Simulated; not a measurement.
# Work function of W(110) under Li

PBE in the unnamed code; the work function is that of the covered face.

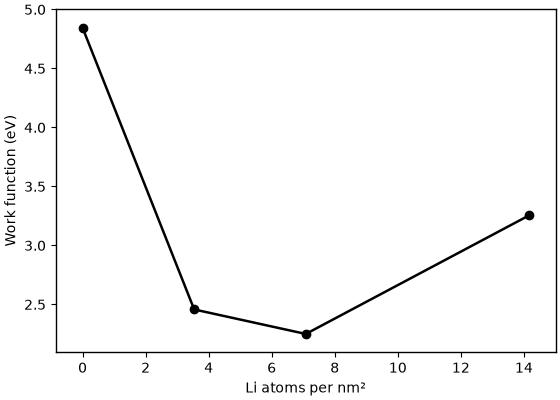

The clean face has 4.84 eV. With Li the work function falls to 2.25 eV at 7.1 per nm², and then rises again to 3.25 eV. The change per atom is largest for the thinnest layers; as the atoms come closer their dipoles weaken each other. Whether layers this dense form on the real surface isn't tested.

| Li per nm² | work function (eV) |
| --- | --- |
| 0.00 | 4.84 |
| 3.54 | 2.46 |
| 7.08 | 2.25 |
| 14.16 | 3.25 |

Values given without a source come from calculations.

Measured cost of this study's runs, whether or not they are used above (unnamed code, PBE, cutoff 420 eV), all on 4 threads of Arm Neoverse V1, shared host:

| run | formula | atoms | k-mesh | wall time |
| --- | --- | --- | --- | --- |
| relaxation of atoms | W | 4 | 12×12×1 | 27 s |
| relaxation of atoms and DOS | LiW16 | 17 | 6×6×1 | 5 min |
| relaxation of atoms and DOS | LiW8 | 18 | 6×6×1 | 5.3 min |
| relaxation of atoms | LiW4 | 5 | 12×12×1 | 51 s |
